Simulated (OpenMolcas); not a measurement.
Fe²⁺ complex: multiconfigurational calculation

System: Fe²⁺ with 6 ligands (S and NH3; tetragonal octahedron, 2.52 Å), neutralised by 6 outer point charges of +1 e, whose field is part of the energies.
Method: state-averaged SS-CASPT2, IPEA shift 0.25, imaginary shift 0.1 hartree, closed shells 3s 3p of the metal and the valence shells of the ligands correlated, active space 6 electrons in the shell 3d, basis ANO-RCC-VTZP on the metal and ANO-RCC-VDZP on the ligands, DKH2 scalar Hamiltonian, spin-orbit coupling by RASSI with atomic mean-field integrals (OpenMolcas).

**The input**
```
&GATEWAY
Coord
13

Fe 0.0 0.0 0.0
S 2.520000 0.000000 0.000000
S 0.000000 2.520000 0.000000
S -2.520000 0.000000 0.000000
S 0.000000 -2.520000 0.000000
N 0.000000 0.000000 2.164680
H 0.945728 0.000000 2.546779
H -0.472864 0.819024 2.546779
H -0.472864 -0.819024 2.546779
N 0.000000 0.000000 -2.164680
H -0.945728 0.000000 -2.546779
H 0.472864 -0.819024 -2.546779
H 0.472864 0.819024 -2.546779
Basis=Fe.ANO-RCC-VTZP,H.ANO-RCC-VDZP,N.ANO-RCC-VDZP,S.ANO-RCC-VDZP
Group=XYZ
NoMove
AngMom=0.0 0.0 0.0
AMFI
RICD
XField
3 Angstrom 0
5.320000 0.000000 0.000000 1.000000
0.000000 5.320000 0.000000 1.000000
0.000000 0.000000 5.964680 1.000000
&SEWARD
&RASSCF
FileOrb=start.orb
Symmetry=1
Spin=5
nActEl=6 0 0
Inactive=26 29
Ras2=5 0
CIRoot=5 5 1
SDav=5
CIMx=300
Iter=150 100
PrWF=0.3
OrbListing=Nothing
MaxOrb=0
LevShft=1.0
>>> COPY $Project.JobIph JOB001
&RASSCF
FileOrb=start.orb
Symmetry=1
Spin=3
nActEl=6 0 0
Inactive=26 29
Ras2=5 0
CIRoot=45 45 1
SDav=45
CIMx=300
Iter=150 100
PrWF=0.3
OrbListing=Nothing
MaxOrb=0
LevShft=1.0
>>> COPY $Project.JobIph JOB002
&RASSCF
FileOrb=start.orb
Symmetry=1
Spin=1
nActEl=6 0 0
Inactive=26 29
Ras2=5 0
CIRoot=50 50 1
SDav=50
CIMx=300
Iter=150 100
PrWF=0.3
OrbListing=Nothing
MaxOrb=0
LevShft=1.0
>>> COPY $Project.JobIph JOB003
&RASSI
NrOfJobIphs=3 5 45 50
1 2 3 4 5
1 2 3 4 5 6 7 8 9 10 11 12 13 14 15 16 17 18 19 20 21 22 23 24 25 26 27
28 29 30 31 32 33 34 35 36 37 38 39 40 41 42 43 44 45
1 2 3 4 5 6 7 8 9 10 11 12 13 14 15 16 17 18 19 20 21 22 23 24 25 26 27
28 29 30 31 32 33 34 35 36 37 38 39 40 41 42 43 44 45 46 47 48 49 50
IphNames
JOB001
JOB002
JOB003
EJob
SpinOrbit
DIPRint=1.0
SOCoupling=1000.0
Subsets=2
Property=9
'ANGMOM' 1 'ANGMOM' 2 'ANGMOM' 3 'MLTPL  1' 1 'MLTPL  1' 2 'MLTPL  1' 3
'AMFI' 1 'AMFI' 2 'AMFI' 3
SOProperty=3
'ANGMOM' 1 'ANGMOM' 2 'ANGMOM' 3
>>> COPY JOB001 $Project.JobIph
&CASPT2
Multistate=5 1 2 3 4 5
NoMult
Frozen=13 14
IPEA=0.25
Imaginary=0.1
MaxIter=60
WThr=0.0 0.3 0.05
PrWF=0.5
NoMix
>>> COPY JOB002 $Project.JobIph
&CASPT2
Multistate=45 1 2 3 4 5 6 7 8 9 10 11 12 13 14 15 16 17 18 19 20 21 22
23 24 25 26 27 28 29 30 31 32 33 34 35 36 37 38 39 40 41 42 43 44 45
NoMult
Frozen=13 14
IPEA=0.25
Imaginary=0.1
MaxIter=60
WThr=0.0 0.3 0.05
PrWF=0.5
NoMix
>>> COPY JOB003 $Project.JobIph
&CASPT2
Multistate=50 1 2 3 4 5 6 7 8 9 10 11 12 13 14 15 16 17 18 19 20 21 22
23 24 25 26 27 28 29 30 31 32 33 34 35 36 37 38 39 40 41 42 43 44 45 46
47 48 49 50
NoMult
Frozen=13 14
IPEA=0.25
Imaginary=0.1
MaxIter=60
WThr=0.0 0.3 0.05
PrWF=0.5
NoMix
```

The file start.orb holds starting orbitals from an earlier step. A driver script formed the levels outside the program, from RASSI's spin-orbit matrix and the CASPT2 energies (for multi-state variants, the effective Hamiltonian), averaged over the components of each term or state. The log and the time are those of the CASPT2 step.

Command:
```bash
OMP_NUM_THREADS=1 MOLCAS_MEM=2457 MOLCAS_PROJECT=a pymolcas a.inp > a.log  # once for each step of the input, in one work folder
```

**The program's output (extracts)**
```
--- CASPT2 ---
Orbital specifications:
      -----------------------

      Symmetry species                           1   2
                                                ag  au
      Frozen orbitals                           13  14
      Inactive orbitals                         13  15
      Active orbitals                            5   0
      Secondary orbitals                        64  65
      Deleted orbitals                           0   0
      Number of basis functions                 95  94
Type of calculation                        SS-CASPT2
      Fock operator                              state-specific
      IPEA shift                                 0.25
      Real shift                                 0.00
      Imaginary shift                            0.10
      The input orbitals will be transformed to quasi-canonical
Reference energy:       -2980.2011269539
      E2 (Non-variational):      -1.5884696172
      Shift correction:          -0.0033409517
      E2 (Variational):          -1.5918105688
      Total energy:           -2981.7929375228
      Residual norm:              0.0000007767
      Reference weight:           0.62964
      Contributions to the CASPT2 correlation energy
      Active & Virtual Only:         -0.1409023246
      One Inactive Excited:          -0.2842461915
      Two Inactive Excited:          -1.1633211010
Reference energy:       -2980.2011042437
      E2 (Non-variational):      -1.5880084035
      Shift correction:          -0.0033157289
      E2 (Variational):          -1.5913241324
      Total energy:           -2981.7924283760
      Residual norm:              0.0000006194
      Reference weight:           0.63002
      Contributions to the CASPT2 correlation energy
      Active & Virtual Only:         -0.1407707841
      One Inactive Excited:          -0.2839878022
      Two Inactive Excited:          -1.1632498172
::    CASPT2 Root  1     Total energy:  -2981.79293752
::    CASPT2 Root  2     Total energy:  -2981.79242838
::    CASPT2 Root  3     Total energy:  -2981.78578357
::    CASPT2 Root  4     Total energy:  -2981.76482259
::    CASPT2 Root  5     Total energy:  -2981.75865146
--- CASPT2 ---
Orbital specifications:
      -----------------------

      Symmetry species                           1   2
                                                ag  au
      Frozen orbitals                           13  14
      Inactive orbitals                         13  15
      Active orbitals                            5   0
      Secondary orbitals                        64  65
      Deleted orbitals                           0   0
      Number of basis functions                 95  94
Type of calculation                        SS-CASPT2
      Fock operator                              state-specific
      IPEA shift                                 0.25
      Real shift                                 0.00
      Imaginary shift                            0.10
      The input orbitals will be transformed to quasi-canonical
Reference energy:       -2980.1225373214
      E2 (Non-variational):      -1.6038328498
      Shift correction:          -0.0031473251
      E2 (Variational):          -1.6069801749
      Total energy:           -2981.7295174963
      Residual norm:              0.0000007088
      Reference weight:           0.63063
      Contributions to the CASPT2 correlation energy
      Active & Virtual Only:         -0.1439003949
      One Inactive Excited:          -0.2903451973
      Two Inactive Excited:          -1.1695872576
Reference energy:       -2980.1152302722
      E2 (Non-variational):      -1.6048436345
      Shift correction:          -0.0032192860
      E2 (Variational):          -1.6080629205
      Total energy:           -2981.7232931928
      Residual norm:              0.0000001975
      Reference weight:           0.62983
      Contributions to the CASPT2 correlation energy
      Active & Virtual Only:         -0.1436761139
      One Inactive Excited:          -0.2926707083
      Two Inactive Excited:          -1.1684968123
::    CASPT2 Root  1     Total energy:  -2981.72951750
::    CASPT2 Root  2     Total energy:  -2981.72329319
::    CASPT2 Root  3     Total energy:  -2981.72327170
::    CASPT2 Root  4     Total energy:  -2981.72040372
::    CASPT2 Root  5     Total energy:  -2981.72039048
::    CASPT2 Root  6     Total energy:  -2981.72060454
::    CASPT2 Root  7     Total energy:  -2981.70778402
::    CASPT2 Root  8     Total energy:  -2981.70772760
::    CASPT2 Root  9     Total energy:  -2981.70127350
::    CASPT2 Root 10     Total energy:  -2981.69924137
::    CASPT2 Root 11     Total energy:  -2981.70406678
::    CASPT2 Root 12     Total energy:  -2981.70408568
::    CASPT2 Root 13     Total energy:  -2981.70187222
::    CASPT2 Root 14     Total energy:  -2981.70257971
::    CASPT2 Root 15     Total energy:  -2981.69408993
::    CASPT2 Root 16     Total energy:  -2981.69936014
::    CASPT2 Root 17     Total energy:  -2981.69531360
::    CASPT2 Root 18     Total energy:  -2981.68278636
::    CASPT2 Root 19     Total energy:  -2981.68275064
::    CASPT2 Root 20     Total energy:  -2981.67999326
::    CASPT2 Root 21     Total energy:  -2981.68332641
::    CASPT2 Root 22     Total energy:  -2981.68345872
::    CASPT2 Root 23     Total energy:  -2981.67804068
::    CASPT2 Root 24     Total energy:  -2981.66787227
::    CASPT2 Root 25     Total energy:  -2981.66784030
::    CASPT2 Root 26     Total energy:  -2981.67451425
::    CASPT2 Root 27     Total energy:  -2981.66342009
::    CASPT2 Root 28     Total energy:  -2981.65058438
::    CASPT2 Root 29     Total energy:  -2981.65038694
::    CASPT2 Root 30     Total energy:  -2981.65037019
--- CASPT2 ---
Orbital specifications:
      -----------------------

      Symmetry species                           1   2
                                                ag  au
      Frozen orbitals                           13  14
      Inactive orbitals                         13  15
      Active orbitals                            5   0
      Secondary orbitals                        64  65
      Deleted orbitals                           0   0
      Number of basis functions                 95  94
Type of calculation                        SS-CASPT2
      Fock operator                              state-specific
      IPEA shift                                 0.25
      Real shift                                 0.00
      Imaginary shift                            0.10
      The input orbitals will be transformed to quasi-canonical
Reference energy:       -2980.0906008411
      E2 (Non-variational):      -1.6133780860
      Shift correction:          -0.0031093075
      E2 (Variational):          -1.6164873936
      Total energy:           -2981.7070882346
      Residual norm:              0.0000001858
      Reference weight:           0.62994
      Contributions to the CASPT2 correlation energy
      Active & Virtual Only:         -0.1447109950
      One Inactive Excited:          -0.2931970664
      Two Inactive Excited:          -1.1754700246
Reference energy:       -2980.0783879750
      E2 (Non-variational):      -1.6138563780
      Shift correction:          -0.0031481293
      E2 (Variational):          -1.6170045073
      Total energy:           -2981.6953924822
      Residual norm:              0.0000006910
      Reference weight:           0.62908
      Contributions to the CASPT2 correlation energy
      Active & Virtual Only:         -0.1446603895
      One Inactive Excited:          -0.3003867479
      Two Inactive Excited:          -1.1688092405
::    CASPT2 Root  1     Total energy:  -2981.70708823
::    CASPT2 Root  2     Total energy:  -2981.69539248
::    CASPT2 Root  3     Total energy:  -2981.68810600
::    CASPT2 Root  4     Total energy:  -2981.68809188
::    CASPT2 Root  5     Total energy:  -2981.68004294
::    CASPT2 Root  6     Total energy:  -2981.68003931
::    CASPT2 Root  7     Total energy:  -2981.66252884
::    CASPT2 Root  8     Total energy:  -2981.67632636
::    CASPT2 Root  9     Total energy:  -2981.65748153
::    CASPT2 Root 10     Total energy:  -2981.65753955
::    CASPT2 Root 11     Total energy:  -2981.66869521
::    CASPT2 Root 12     Total energy:  -2981.66325124
::    CASPT2 Root 13     Total energy:  -2981.65672538
::    CASPT2 Root 14     Total energy:  -2981.65629242
::    CASPT2 Root 15     Total energy:  -2981.65645594
::    CASPT2 Root 16     Total energy:  -2981.65641584
::    CASPT2 Root 17     Total energy:  -2981.65514553
::    CASPT2 Root 18     Total energy:  -2981.63986140
::    CASPT2 Root 19     Total energy:  -2981.63960790
::    CASPT2 Root 20     Total energy:  -2981.63768226
::    CASPT2 Root 21     Total energy:  -2981.63855638
::    CASPT2 Root 22     Total energy:  -2981.63855700
::    CASPT2 Root 23     Total energy:  -2981.64651596
::    CASPT2 Root 24     Total energy:  -2981.64652693
::    CASPT2 Root 25     Total energy:  -2981.64811264
::    CASPT2 Root 26     Total energy:  -2981.62569287
::    CASPT2 Root 27     Total energy:  -2981.62254634
::    CASPT2 Root 28     Total energy:  -2981.61240421
::    CASPT2 Root 29     Total energy:  -2981.61617437
::    CASPT2 Root 30     Total energy:  -2981.60478438
```

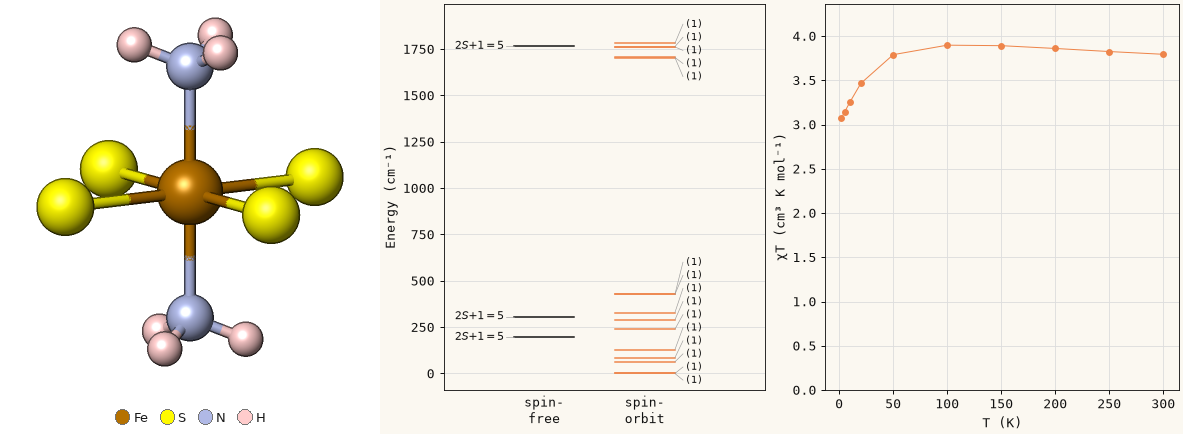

Figure 1. Fe²⁺ (3d⁶) with 6 ligands, S²⁻ with axial NH₃, at 2.52 Å (arrangement: tetragonal octahedron, Ci), axial distortion 0.859, neutralised by outer point charges of +1 e, and its levels and susceptibility. Labels give the representation in O, Td, D4 or D3 as the site allows (double group for half-integer spin) where it could be assigned and, in brackets, the degeneracy; spin-free states, where drawn, share the zero of the spin-orbit levels. Powder susceptibility by Van Vleck's formula. The ground level is non-degenerate, 100 % from states of spin multiplicity 5. The next level lies only 0.19 cm⁻¹ higher, so the two form a quasi-doublet; the first real gap is 63 cm⁻¹. χT is 3.07 cm³ K mol⁻¹ at 2 K and 3.79 at 300 K, an effective moment of 5.51 μB.

**Key numbers**

- outcome: converged
- energy of the lowest spin-free term: −2981.79294 hartree
- energy of the lowest spin-orbit level: −2981.79383 hartree
- CASPT2 correlation energy: −1.5918 hartree
- largest spread among components of a term: 1.1 cm⁻¹
- lowest reference weight: 0.591
- hardware: 1 thread of Arm Neoverse V2, 24 GiB of memory available, shared host
- wall time: 14 min
- peak memory: 0.2 GiB

**Remarks**

To bear in mind: small active space favours high spin, ground spin may be wrong; covalent bonds, ligand orbitals missing from the active space; bare point charges leave oxide and sulfide ligands too diffuse, field too small; with a single d shell and no ligand orbitals active, the ligand field and the g values of a late 3d ion can be well off; distances are set from ionic radii, not optimised.
